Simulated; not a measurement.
## The perfect Pt wire of staggered 4-rings

What gap, if any, does the Pt wire of staggered 4-rings have, and how does it change with the functional and under strain?

Program: an electronic-structure code. Level of theory: DFT PBE, plane waves, PAW; relaxation of a wire's period, in the first sound run; inputs show where later runs differ. Results are calculated unless marked as measured.

## 1. Starting point

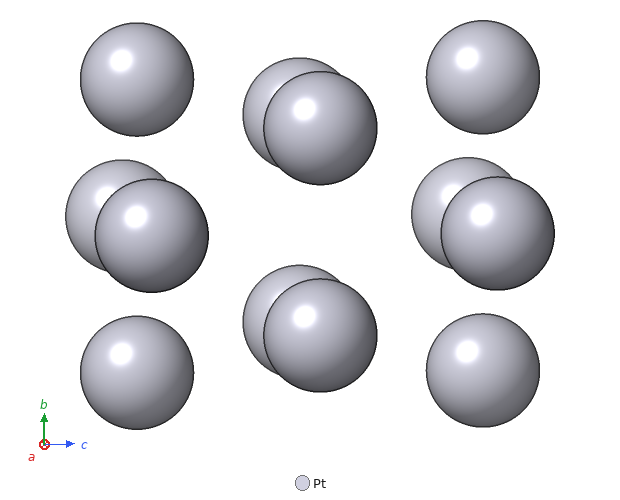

Start, viewed from the side, with the c axis across the page; platinum light grey. Some periodic images of atoms are drawn too.

The cell holds 8 atoms: 8 Pt. Its edges and angles: a = 10.691 Å, b = 10.691 Å, c = 4.604 Å, α = 90.0°, β = 90.0°, γ = 90.0°. Vacuum lies along a and b. The structure's axis is c.

## 2. Relaxation of atoms and period

Band widths follow the bond lengths, so the wire is relaxed first. The atoms and the third cell vector are free; the box across stays fixed as vacuum. Moments are seeded so that a magnetic state can form if it lies lower. A Fermi-Dirac smearing is set since the result may be a metal. The pressure printed is a third of the stress's trace over the whole box, vacuum included; only the stress along the axis is relaxed.

input.yaml

```yaml
crystal:
  lattice:
    - [10.691, 0.0, 0.0]
    - [0.0, 10.691, 0.0]
    - [0.0, 0.0, 4.6038308309]
  atoms:
    - { symbol: Pt, position: [0.318024507, 0.499981293, 0.0], spin: 0.48 }
    - { symbol: Pt, position: [0.499981293, 0.681938079, 0.0], spin: 0.48 }
    - { symbol: Pt, position: [0.499981293, 0.318024507, 0.0], spin: 0.48 }
    - { symbol: Pt, position: [0.681938079, 0.499981293, 0.0], spin: 0.48 }
    - { symbol: Pt, position: [0.371318415, 0.62864417, 0.5], spin: 0.48 }
    - { symbol: Pt, position: [0.371318415, 0.371318415, 0.5], spin: 0.48 }
    - { symbol: Pt, position: [0.62864417, 0.62864417, 0.5], spin: 0.48 }
    - { symbol: Pt, position: [0.62864417, 0.371318415, 0.5], spin: 0.48 }
magnetization:
  spin_polarized: true
kpoints:
  mp_grid: { grid: [1, 1, 18] }
scf:
  occupations: { method: fermi_dirac, width: 0.05 }
hamiltonian:
  xc: pbe
relax:
  cell: { fix: [a, b, alpha, beta, gamma] }
  max_steps: 60
```

The run is started by

```
> dft run input.yaml --threads 8 --pin off --max-ram 16384MiB --backend cpu --events-out ev --progress --plain --runs-dir out
```

Numbers of over 12 decimals in the logs are rounded to 6 here.

The log of the run:

```text
Engine: dft, aarch64-unknown-linux-gnu
Pseudopotentials: kind: paw
Pseudopotential: Pt, paw, valence charge 18, recommended cutoff 420 eV (normal), Pt.paw
Functional definition: PBE
  parameter kappa = 0.804
  parameter beta = 0.066725
  exchange = pbe_x(kappa = kappa, mu = beta*pi^2/3)
  correlation = pbe_c(beta = beta)
Crystal: 8 atoms, lattice volume = 526.206 Å³
Basis set: ecut = 420 eV, 10323 PW (Γ), exchange–correlation on 144×144×64 points (8 copies of the dense FFT grid, shifted against one another)
Bands: 89, of which v1, the nominal top of the filled ones, is band 72 counted from 1 (71 counted from 0)
Symmetry: 16 space group operations
Space group: P4/mmm (ITA 123), of the structure as read, at distance tolerance 8.1e-5 Å
Magnetic group: BNS 123.339 (UNI 999), of the structure as read, at distance tolerance 8.1e-5 Å
k-points: 10 of 18
Non-local potential: Pt, projectors of the file, l = 0: 3, l = 1: 2, l = 2: 2, l = 3: 1
PAW form: soft (Blöchl's): semilocal exchange-correlation on the pseudo side does not see the compensation charge
PAW one-centre angular grid: Pt, 590 points (default); XC on 64 Gauss nodes
Initial density: superposition of atomic densities (neutral atoms: chi_scale 0, normalization atom)
Starting moments: Σ|m| = 3.84 μB on 8 of 8 sites
Initial wavefunctions: pseudopotential atomic-orbital guess
Functional: x = pbe(κ = 0.804, μ = 0.219515), c = pbe(β = 0.066725)
SCF iter   1: F=—  HF=-100173.302977 eV  |F-HF|=—  |Δ(HF+E_count)|=         —  Δρ=1.95e-2 (↑1.48e-2 ↓1.95e-2)  dr2=5.99e0  dr2_m=1.18e-1  M=3.737 μB ∫|m|=3.741 μB  β_m=0.30  ethr=3.10e-3  ⟨swp⟩=6.5  Hψ=6569  notcnv=0  defer=31
Mixer restart at iter 1: flushing history
preconditioner: auto → LDOS  [metal: Δε(μ)=0.010 eV  Ē_g=5.963 eV  σ=0.050 eV  W_gap=0.05  n_scr=94 (ndim 8)  ℏωp=14.5 eV  f_vac=0.619  D(μ)=20.39/eV (n_scr^D=158)]
spin=Collinear: LDOS preconditioning applied to the charge; magnetization (m = ρ↑ − ρ↓) channel mixes plain (no charge-response kernel on spin).
SCF iter   2: F=—  HF=-100172.445132 eV  |F-HF|=—  |Δ(HF+E_count)|=   8.58e-1  Δρ=1.23e-2 (↑8.24e-3 ↓1.23e-2)  dr2=1.26e0  dr2_m=7.64e-2  M=3.871 μB ∫|m|=3.882 μB  β_m=0.41  ethr=3.10e-3  ⟨swp⟩=2.0  Hψ=3006  notcnv=0  defer=140
SCF iter   3: F=—  HF=-100172.772527 eV  |F-HF|=—  |Δ(HF+E_count)|=   3.27e-1  Δρ=5.59e-3 (↑3.49e-3 ↓5.59e-3)  dr2=1.15e-1  dr2_m=3.41e-2  M=4.098 μB ∫|m|=4.131 μB  β_m=0.55  ethr=8.76e-4  ⟨swp⟩=2.0  Hψ=2756  notcnv=0  defer=140
SCF iter   4: F=—  HF=-100172.979933 eV  |F-HF|=—  |Δ(HF+E_count)|=         —  Δρ=4.39e-3 (↑3.75e-3 ↓4.39e-3)  dr2=7.08e-3  dr2_m=7.68e-2  M=5.125 μB ∫|m|=5.185 μB  β_m=0.55  ethr=7.97e-5  ⟨swp⟩=2.0  Hψ=3017  notcnv=0  defer=140
SCF iter   5: F=—  HF=-100173.000645 eV  |F-HF|=—  |Δ(HF+E_count)|=   2.07e-2  Δρ=2.36e-3 (↑2.27e-3 ↓2.36e-3)  dr2=4.95e-4  dr2_m=2.56e-2  M=5.307 μB ∫|m|=5.392 μB  β_m=0.77  ethr=4.92e-6  ⟨swp⟩=2.0  Hψ=3286  notcnv=0  defer=140
SCF iter   6: F=—  HF=-100173.005374 eV  |F-HF|=—  |Δ(HF+E_count)|=   4.73e-3  Δρ=3.76e-4 (↑1.42e-4 ↓3.76e-4)  dr2=1.05e-3  dr2_m=2.17e-4  M=5.444 μB ∫|m|=5.568 μB  β_m=0.74  ethr=3.44e-7  ⟨swp⟩=3.0  Hψ=4172  notcnv=0  defer=140
SCF iter   7: F=—  HF=-100173.005458 eV  |F-HF|=—  |Δ(HF+E_count)|=   8.45e-5  Δρ=7.63e-5 (↑6.44e-5 ↓7.63e-5)  dr2=6.86e-6  dr2_m=2.18e-5  M=5.440 μB ∫|m|=5.563 μB  β_m=0.87  ethr=3.44e-7  ⟨swp⟩=3.0  Hψ=3940  notcnv=0  defer=140
SCF iter   8: F=—  HF=-100173.005448 eV  |F-HF|=—  |Δ(HF+E_count)|=   9.95e-6  Δρ=2.47e-5 (↑9.71e-6 ↓2.47e-5)  dr2=2.50e-6  dr2_m=8.10e-7  M=5.443 μB ∫|m|=5.569 μB  β_m=0.85  ethr=4.77e-9  ⟨swp⟩=3.0  Hψ=3882  notcnv=0  defer=140
SCF iter   9: F=—  HF=-100173.005449 eV  |F-HF|=—  |Δ(HF+E_count)|=   1.11e-6  Δρ=4.76e-6 (↑4.06e-6 ↓4.76e-6)  dr2=1.83e-7  dr2_m=5.73e-8  M=5.443 μB ∫|m|=5.570 μB  β_m=0.84  ethr=1.74e-9  ⟨swp⟩=2.4  Hψ=3248  notcnv=0  defer=140
SCF iter  10: F=—  HF=-100173.005449 eV  |F-HF|=—  |Δ(HF+E_count)|=   1.17e-7  Δρ=2.23e-6 (↑1.16e-6 ↓2.23e-6)  dr2=1.63e-8  dr2_m=1.13e-8  M=5.443 μB ∫|m|=5.570 μB  β_m=0.90  ethr=1.27e-10  ⟨swp⟩=2.5  Hψ=3284  notcnv=0  defer=140
SCF iter  11: F=-100173.005449 eV  HF=-100173.005449 eV  |F-HF|=7.07e-9  |Δ(HF+E_count)|=   2.18e-8  Δρ=9.12e-7 (↑5.48e-7 ↓9.12e-7)  dr2=1.01e-8  dr2_m=1.13e-9  M=5.443 μB ∫|m|=5.570 μB  ethr=1.13e-11  ⟨swp⟩=1.9  Hψ=5923  notcnv=0
SCF 1 converged in 11 iterations: F = -100173.005449 eV  dr2 = 1.01e-8
  greatest PAW one-centre occupation: 1.000 electrons in one spin orbital (limit 2), on the Pt atom at site 7 (counted from 0), in its partial waves of l = 0
relax step   1: F+E_penalty+E_count = -100173.00544939 eV  Δ(F+E_penalty+E_count) = +0.000e0 eV  max|allowed force component| = 1.255e0 eV/Å  Δτ_max = 0.0000 Å  P = -3.208 GPa  Ω = 526.206 Å³  fix = [a, b, alpha, beta, gamma]  reactions: a -2.894, b -2.894 GPa  (11 SCF iters, dr2 threshold 1.00e-7 eV, accepted)
Crystal: 8 atoms, lattice volume = 510.836 Å³
Basis set: ecut = 420 eV, 10027 PW (Γ), exchange–correlation on 144×144×64 points (8 copies of the dense FFT grid, shifted against one another)
Initial density: handed on by an earlier stage of this run
Starting moments: Σ|m| = 3.84 μB on 8 of 8 sites; this step starts from the density that it was given
Initial wavefunctions: those handed on with the density
iter 1 solved again at ethr=6.78e-4 eV; its pass at ethr=3.10e-3 eV (dr2=9.77e-1 eV) is discarded
SCF iter   1: F=—  HF=-100172.446871 eV  |F-HF|=—  |Δ(HF+E_count)|=         —  Δρ=1.45e-2 (↑1.15e-2 ↓1.45e-2)  dr2=9.68e-1  dr2_m=3.43e-1  M=3.852 μB ∫|m|=3.957 μB  β_m=0.30  ethr=6.78e-4  ⟨swp⟩=2.9  Hψ=8531  notcnv=0
preconditioner: auto → LDOS  [metal: Δε(μ)=0.027 eV  Ē_g=6.783 eV  σ=0.050 eV  W_gap=0.13  n_scr=94 (ndim 8)  ℏωp=14.7 eV  f_vac=0.649  D(μ)=11.15/eV (n_scr^D=78)]
spin=Collinear: LDOS preconditioning applied to the charge; magnetization (m = ρ↑ − ρ↓) channel mixes plain (no charge-response kernel on spin).
SCF iter   2: F=—  HF=-100172.352011 eV  |F-HF|=—  |Δ(HF+E_count)|=   9.49e-2  Δρ=1.04e-2 (↑7.45e-3 ↓1.04e-2)  dr2=2.58e-1  dr2_m=1.76e-1  M=3.828 μB ∫|m|=3.922 μB  β_m=0.52  ethr=6.72e-4  ⟨swp⟩=2.5  Hψ=2570  notcnv=0
SCF iter   3: F=—  HF=-100172.405519 eV  |F-HF|=—  |Δ(HF+E_count)|=   5.35e-2  Δρ=2.89e-3 (↑1.61e-3 ↓2.89e-3)  dr2=4.22e-2  dr2_m=1.41e-2  M=3.783 μB ∫|m|=3.857 μB  β_m=0.52  ethr=1.79e-4  ⟨swp⟩=2.0  Hψ=2920  notcnv=0
SCF iter   4: F=—  HF=-100172.412670 eV  |F-HF|=—  |Δ(HF+E_count)|=   7.15e-3  Δρ=7.16e-4 (↑6.64e-4 ↓7.16e-4)  dr2=1.42e-3  dr2_m=1.69e-3  M=3.705 μB ∫|m|=3.772 μB  β_m=0.57  ethr=2.93e-5  ⟨swp⟩=2.0  Hψ=2979  notcnv=0  defer=60
[...]
SCF iter  12: F=-100173.531575 eV  HF=-100173.531575 eV  |F-HF|=2.91e-11  |Δ(HF+E_count)|=  1.46e-11  Δρ=3.25e-8 (↑3.25e-8 ↓2.56e-8)  dr2=2.30e-11  dr2_m=1.88e-12  M=5.338 μB ∫|m|=5.449 μB  ethr=1.00e-12  ⟨swp⟩=3.6  Hψ=6007  notcnv=0
SCF 3 converged in 12 iterations: F = -100173.531575 eV  dr2 = 2.30e-11
relax step   3: F+E_penalty+E_count = -100173.53157537 eV  Δ(F+E_penalty+E_count) = -5.261e-1 eV  max|allowed force component| = 3.995e-1 eV/Å  Δτ_max = 0.0597 Å  P = -0.913 GPa  Ω = 518.345 Å³  energy of the carried Pulay correction = +8.550e-4 eV  fix = [a, b, alpha, beta, gamma]  reactions: a -0.864, b -0.864 GPa  (12 SCF iters, accepted)
[...]
relax step   4: F+E_penalty+E_count = -100173.57394208 eV  Δ(F+E_penalty+E_count) = -4.237e-2 eV  max|allowed force component| = 4.187e-2 eV/Å  Δτ_max = 0.0209 Å  P = -0.050 GPa  Ω = 516.707 Å³  energy of the carried Pulay correction = +1.035e-3 eV  fix = [a, b, alpha, beta, gamma]  reactions: a -0.039, b -0.039 GPa  (7 SCF iters, dr2 threshold 8.00e-7 eV, accepted)
[...]
relax step   5: F+E_penalty+E_count = -100173.57433823 eV  Δ(F+E_penalty+E_count) = -3.962e-4 eV  max|allowed force component| = 6.789e-3 eV/Å  Δτ_max = 0.0028 Å  P = +0.061 GPa  Ω = 516.552 Å³  energy of the carried Pulay correction = +1.052e-3 eV  fix = [a, b, alpha, beta, gamma]  reactions: a +0.072, b +0.072 GPa  (6 SCF iters, dr2 threshold 1.10e-7 eV, accepted)
Initial wavefunctions: pseudopotential atomic-orbital guess (no wavefunctions were taken with the density)
iter 1 solved again at ethr=1.40e-6 eV; its pass at ethr=3.10e-3 eV (dr2=2.01e-3 eV) is discarded
SCF iter   1: F=—  HF=-100173.572359 eV  |F-HF|=—  |Δ(HF+E_count)|=         —  Δρ=1.97e-5 (↑1.97e-5 ↓1.74e-5)  dr2=1.99e-6  dr2_m=4.72e-8  M=5.257 μB ∫|m|=5.360 μB  β_m=0.65  ethr=1.40e-6  ⟨swp⟩=3.8  Hψ=11606  notcnv=0
eigensolver tolerance schedule: the retry pair's looser diagonalisation over-reported the residual by 1011.24 of it (diagonalisation noise at 0.84 of the residual, at the tolerance the schedule requests for it); recorded, not acted on — ethr = c·dr2/N_el stays at c = 1.0e-1
preconditioner: auto → LDOS  [metal: Δε(μ)=0.044 eV  Ē_g=6.291 eV  σ=0.050 eV  W_gap=0.21  n_scr=30 (ndim 8)  ℏωp=14.6 eV  f_vac=0.632  D(μ)=9.57/eV (n_scr^D=54)]
spin=Collinear: LDOS preconditioning applied to the charge; magnetization (m = ρ↑ − ρ↓) channel mixes plain (no charge-response kernel on spin).
SCF iter   2: F=—  HF=-100173.572962 eV  |F-HF|=—  |Δ(HF+E_count)|=   6.03e-4  Δρ=7.02e-6 (↑7.02e-6 ↓6.41e-6)  dr2=1.85e-7  dr2_m=5.15e-9  M=5.257 μB ∫|m|=5.360 μB  β_m=0.54  ethr=1.38e-9  ⟨swp⟩=3.0  Hψ=4040  notcnv=0
SCF iter   3: F=—  HF=-100173.572962 eV  |F-HF|=—  |Δ(HF+E_count)|=   3.31e-7  Δρ=2.66e-6 (↑2.66e-6 ↓2.57e-6)  dr2=3.06e-8  dr2_m=1.01e-9  M=5.257 μB ∫|m|=5.360 μB  β_m=0.60  ethr=1.29e-10  ⟨swp⟩=2.1  Hψ=2602  notcnv=0
SCF iter   4: F=—  HF=-100173.572962 eV  |F-HF|=—  |Δ(HF+E_count)|=   5.75e-8  Δρ=5.75e-7 (↑5.75e-7 ↓5.57e-7)  dr2=1.24e-8  dr2_m=2.68e-10  M=5.257 μB ∫|m|=5.360 μB  β_m=0.55  ethr=2.12e-11  ⟨swp⟩=2.1  Hψ=2910  notcnv=0
SCF iter   5: F=—  HF=-100173.572962 eV  |F-HF|=—  |Δ(HF+E_count)|=   1.41e-9  Δρ=3.45e-7 (↑3.33e-7 ↓3.45e-7)  dr2=9.93e-10  dr2_m=1.47e-10  M=5.257 μB ∫|m|=5.360 μB  β_m=0.75  ethr=8.61e-12  ⟨swp⟩=2.0  Hψ=2564  notcnv=0
SCF iter   6: F=—  HF=-100173.572962 eV  |F-HF|=—  |Δ(HF+E_count)|=   1.43e-9  Δρ=7.99e-8 (↑7.64e-8 ↓7.99e-8)  dr2=1.86e-10  dr2_m=2.91e-12  M=5.257 μB ∫|m|=5.360 μB  β_m=0.72  ethr=1.00e-12  ⟨swp⟩=2.0  Hψ=2614  notcnv=0
SCF iter   7: F=-100173.572962 eV  HF=-100173.572962 eV  |F-HF|=2.91e-11  |Δ(HF+E_count)|=  2.91e-11  Δρ=2.37e-8 (↑1.62e-8 ↓2.37e-8)  dr2=6.80e-12  dr2_m=5.39e-13  M=5.257 μB ∫|m|=5.360 μB  ethr=1.00e-12  ⟨swp⟩=3.0  Hψ=5888  notcnv=0
SCF 6 converged in 7 iterations: F = -100173.572962 eV  dr2 = 6.80e-12
  greatest PAW one-centre occupation: 1.000 electrons in one spin orbital (limit 2), on the Pt atom at site 2 (counted from 0), in its partial waves of l = 0
relax step   6: F+E_penalty+E_count = -100173.57296243 eV  Δ(F+E_penalty+E_count) = +1.376e-3 eV  max|allowed force component| = 6.941e-3 eV/Å  Δτ_max = 0.0000 Å  P = +0.065 GPa  Ω = 516.552 Å³  fix = [a, b, alpha, beta, gamma]  reactions: a +0.074, b +0.074 GPa  stress off target by 4.88e-2 GPa on what of the cell is left free  SCF on the basis re-selected at this cell (its energy is not comparable with the rows above)  (7 SCF iters)
basis re-selected at this cell: Δ(F+E_penalty+E_count) = +1.376e-3 eV, ΔP = +0.004 GPa vs the last step (what re-selecting the basis moved, of the pressure what is left beyond the Pulay correction that the steps carried, after the strain that the cell walked since its last selection, with what the two solves' SCF thresholds leave and, on support functions, any second-order correction that the steps lacked; it is no m [...]
SCF converged after 7 iterations
Magnetization: 5.2575 μB (74.6287 up, 69.3713 down)
Absolute magnetization: 5.3605 μB (∫|ρ↑−ρ↓|, with the PAW one-centre terms)
Spin contamination: 0.0177 ħ² per cell (⟨S²⟩ above its minimum at these occupations)
Per-site moments (μB) at R_I (Å): [(0.564077, 1.086204), (0.564077, 1.086204), (0.564077, 1.086204), (0.564077, 1.086204), (0.564060, 1.086973), (0.564060, 1.086973), (0.564060, 1.086973), (0.564060, 1.086973)]
Free energy (F): -100173.572962 eV
Harris-Foulkes:  -100173.572962 eV  (|F-HF|=2.91e-11)
Internal energy: -100173.489694 eV  (E = F + TS)
E sigma→0 (E₀):  -100173.531328 eV
Entropy (-TS):   -0.083268 eV (-10.409 meV/atom)
Fermi energy:    1.273327 eV
--- Per-component energies (eV) ---
  E_band       = -4090.573051
  E_kinetic    = 5096.423590
  E_local      = -65561.379604  (includes V_loc(G=0)·N_el)
  E_nonlocal   = 1609.215711
  E_hartree    = 29743.953753
  E_xc         = -2081.685090
  E_vxc        = -2404.466614  (∫ρ·V_xc dr)
  E_paw        = -75637.568691  (= ΣΔE_a)
  E_vpaw       = -2318.274498  (= ΣTr[D̂ρ^β])
  E_aug_tail   = 0.001535  (compensation charges beyond the density's cutoff)
  E_ewald      = 6657.549102
  E_smearing   = -0.083268  (= −TS)
  E_closure    = 0.000000  (closes the sum)
  Σ components = -100173.572962   (vs F -100173.572962, Δ=0.00e0)
--- Forces (eV/Å), atoms counted from 1 ---
  atom   1  Pt    -0.00694092    -0.00000000    -0.00000000
  atom   2  Pt     0.00000000     0.00694092     0.00000000
  atom   3  Pt    -0.00000000    -0.00694092    -0.00000000
  atom   4  Pt     0.00694092     0.00000000     0.00000000
  atom   5  Pt    -0.00534417     0.00534417    -0.00000000
  atom   6  Pt    -0.00534417    -0.00534417    -0.00000000
  atom   7  Pt     0.00534417     0.00534417     0.00000000
  atom   8  Pt     0.00534417    -0.00534417     0.00000000
  max |Σ_I F_I| component: 5.20e-18 eV/Å
--- Stress (GPa, compression-positive) ---
        0.073789       0.000000      -0.000000
        0.000000       0.073789       0.000000
       -0.000000       0.000000       0.048831
  P = ⅓ Tr σ = 0.0655 GPa (0.655 kbar)
--- Relaxed structure (5 steps of the walk, 4 accepted, 1 SCFs on fresh bases) ---
  F+E_penalty+E_count = -100173.57296243 eV   max|allowed force component| = 6.941e-3 eV/Å   (the final SCF, on the basis selected at the relaxed cell)
  cell:  # Å, volume = 516.5520 Å³
    - [10.691, 0, 0]
    - [0, 10.691, 0]
    - [0, 0, 4.519365]
  atoms:
    - { symbol: Pt, position: [0.325819, 0.49998129275, 0] }
    - { symbol: Pt, position: [0.49998129275, 0.674144, 0] }
    - { symbol: Pt, position: [0.49998129275, 0.325819, 0] }
    - { symbol: Pt, position: [0.674144, 0.49998129275, 0] }
    - { symbol: Pt, position: [0.376743, 0.623220, 0.500000] }
    - { symbol: Pt, position: [0.376743, 0.376743, 0.500000] }
    - { symbol: Pt, position: [0.623220, 0.623220, 0.500000] }
    - { symbol: Pt, position: [0.623220, 0.376743, 0.500000] }
```

It took 1.8 min on 8 threads of Arm Neoverse N1, shared host; peak memory 2.2 GiB.

Step by step:

```tsv
step	energy less that of the first step (eV)	largest force component (eV/Å)	pressure (GPa)	volume (Å³)
1	0.0000	1.2555	-3.21	526.21
2	0.5893	2.6429	5.77	510.84
3	-0.5261	0.3995	-0.91	518.35
4	-0.5685	0.0419	-0.05	516.71
5	-0.5689	0.0068	0.06	516.55
6*	-0.5675	0.0069	0.07	516.55
```

Relaxation steps marked * repeat the geometry before them on a plane-wave basis chosen anew for their cell, so energy and pressure can jump there. Relaxation step 2 was tried and not accepted.

The run keeps the 16 symmetry operations that it works with, so distortions that break them were not tested.

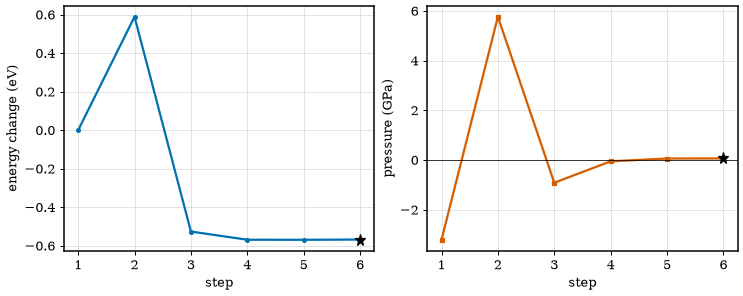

Energy and pressure along the relaxation. Stars mark steps on a basis chosen anew.

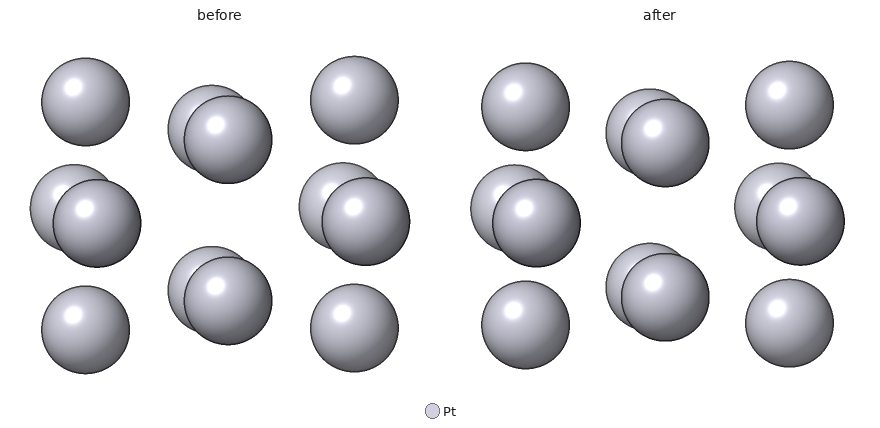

Before and after, at one scale.

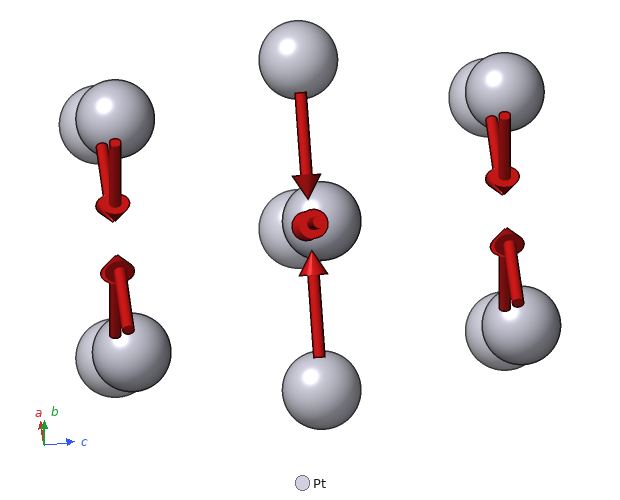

Displacements in the relaxation, exaggerated, measured against the changing cell; the longest in the cell stands for 0.08 Å. Some periodic images of atoms are drawn too.

```tsv
cell as run	before	after	change
c (Å)	4.604	4.519	-1.8 %
```

The atoms that moved most (Å, along periodic axes as changes of fractional coordinates times the final cell, across vacuum about the mean position):

```tsv
atom	dx	dy	dz	length
Pt2	0.000	-0.083	0.000	0.083
Pt4	-0.083	0.000	0.000	0.083
Pt1	0.083	0.000	0.000	0.083
Pt3	0.000	0.083	0.000	0.083
Pt6	0.058	0.058	0.000	0.082
Pt5	0.058	-0.058	0.000	0.082
Pt8	-0.058	0.058	0.000	0.082
Pt7	-0.058	-0.058	0.000	0.082
```

Numbers from this step:

```yaml
energy_at_zero_smearing: -100173.5313 eV
total_moment: 5.257 μB
absolute_moment: 5.361 μB
cell_length_along_the_wire: 4.519 Å
```

Site moment by atom:

```tsv
atom	site moment (μB)
Pt1	0.564
Pt2	0.564
Pt3	0.564
Pt4	0.564
Pt5	0.564
Pt6	0.564
Pt7	0.564
Pt8	0.564
```

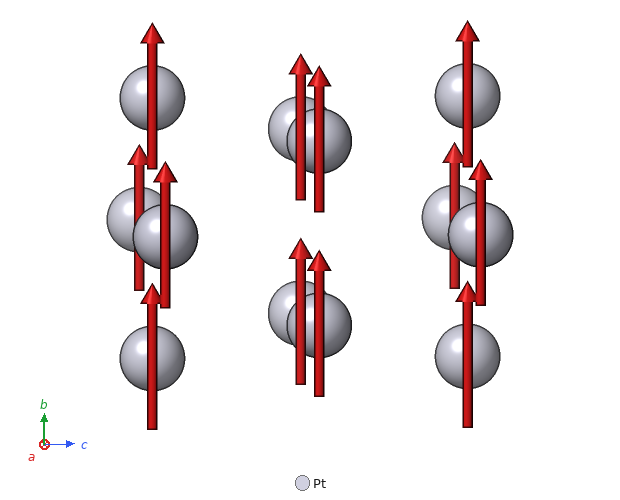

Site moment as arrows, the longest 0.564 μB. Up and down stand for the sign. Arrows give size and sign along the axis of quantisation, drawn up and down the page. Some periodic images of atoms are drawn too.

The cell's length comes to 4.519 Å with an absolute moment of 5.36 μB a cell.

(Part 1 of 4 ends here.)

[Logs are printed without paths, hosts, clocks, repeated set-up lines and the standing remarks that a program may print on its own settings, such as how far it seeks lower states.]

[Hosts, paths, dates, database ids (printed as entryN), source tags and the programs' standing remarks are cut or masked in the printed files.]
